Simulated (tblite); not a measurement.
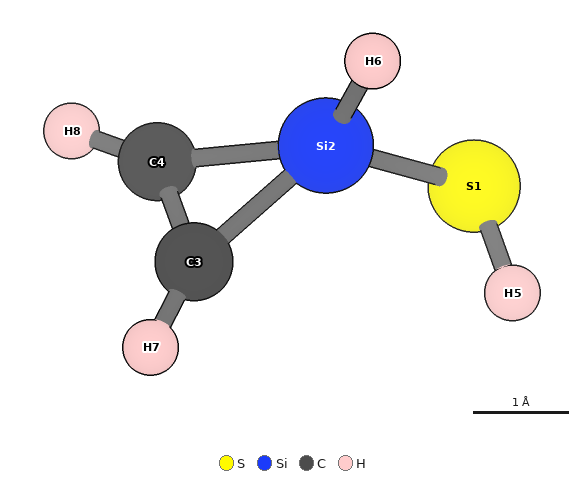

Fig. 1: The input geometry (ball-and-stick view, seen on its broad side; atoms are numbered from 1 in the order of the input). Bond lengths as drawn: C–C 1.34 Å, C–H 1.07 Å, C–Si 1.86 Å, H–S 1.33 Å, H–Si 1.45 Å and S–Si 2.15 Å.

**Polarizability calculation of C$_{2}$H$_{4}$SSi**

The run: polarizability calculation of C$_{2}$H$_{4}$SSi. Method and program: GFN2-xTB, R-SCC (tblite 0.8.0).

The geometry comes from this level: GFN2-xTB.

### Input file (job.py)
```python
"""GFN2-xTB finite-field polarizability"""
import json
import numpy as np
from tblite.interface import Calculator
from tblite.library import ffi
from tblite.interface import symbols_to_numbers

symbols = list(map(str, np.loadtxt("geom.xyz", skiprows=2, usecols=0, dtype=str, ndmin=1)))
numbers = np.array(symbols_to_numbers(symbols))
positions = np.loadtxt("geom.xyz", skiprows=2, usecols=(1, 2, 3), ndmin=2) / 0.5291772

def dipole(field):
    tb = Calculator("GFN2-xTB", numbers, positions, charge=0, uhf=0)
    tb.set("verbosity", 0)
    tb.set("accuracy", 0.01)
    tb.add("electric-field", ffi.new("double[3]", list(field)))
    return tb.singlepoint()

F = 0.001  # field step, atomic units
result = dipole([0.0, 0.0, 0.0])
alpha = np.array([(dipole(F * v).get('dipole') - dipole(-F * v).get('dipole')) / (2 * F) for v in np.eye(3)])
print(f"E = {result.get('energy'):.8f} Eh")
print("polarizability tensor (bohr^3)")
for row in alpha:
    print("".join(f"{v:12.4f}" for v in row))
w = np.linalg.eigvalsh((alpha + alpha.T) / 2)
print("principal values", np.round(w, 3), " isotropic %.3f" % w.mean())
out = {k: np.asarray(result.get(k)).tolist() for k in ("energy", "gradient", "charges", "dipole", "orbital-energies", "orbital-occupations")}
out.update(symbols=symbols, positions=(positions * 0.529177210903).tolist(), alpha=alpha.tolist())
json.dump(out, open("results.json", "w"))
```

### File geom.xyz
```
8

S     -1.670730     1.132180    -1.177070
Si    -0.326660     0.559710     0.405110
C      1.069770    -0.607100     0.014590
C      0.072080    -1.241250     0.642080
H     -0.747010     1.696820    -1.942300
H     -0.314500     1.570560     1.439160
H      2.038840    -0.870740    -0.368330
H     -0.121780    -2.240170     0.986770
```

Machine: 1 thread of Intel Xeon @ 2.70GHz, 189 GiB of memory available, shared host.

Launched with:
```bash
python job.py
```

### What the program printed
```
E = -11.19711336 Eh
polarizability tensor (bohr^3)
     69.7109     -9.9676      6.9574
     -9.9676     68.0788     -9.3147
      6.9572     -9.3146     66.1338
principal values [57.275 61.    85.648]  isotropic 67.974
```

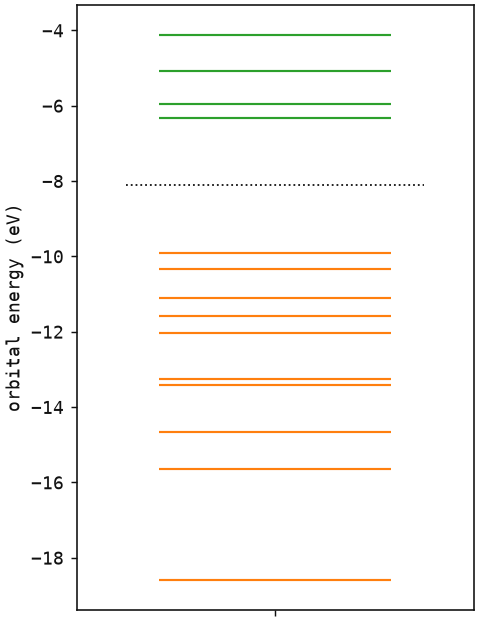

Fig. 2: Orbital energies near the frontier; the dotted line parts filled from empty levels, and levels within 0.02 eV of each other stand side by side. Highest filled −9.91 eV, lowest empty −6.32 eV, 3.59 eV apart.

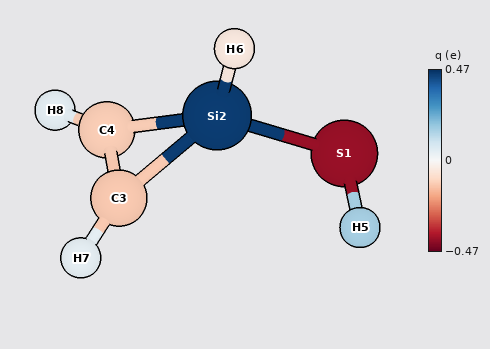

Fig. 3: Mulliken charges, as the colour of each atom (ball-and-stick view, seen on its broad side; atoms are numbered from 1 in the order of the input). By element: S −0.41, Si +0.45, C −0.12 and H −0.04 to +0.15 e.

### Summary

| quantity | value |
| --- | --- |
| outcome | converged |
| total energy | −11.197113 hartree |
| basis functions | 30 |
| largest force | 0.016 eV/Å |
| HOMO | −9.91 eV |
| LUMO | −6.32 eV |
| dipole moment | 2.49 D |
| peak memory | 0.067 GiB |

The tblite run behind this (8 atoms in its input) needed 0.31 s of wall time on one thread of Intel Xeon at 2.7 GHz. The machine was shared with other jobs, which can slow a run.
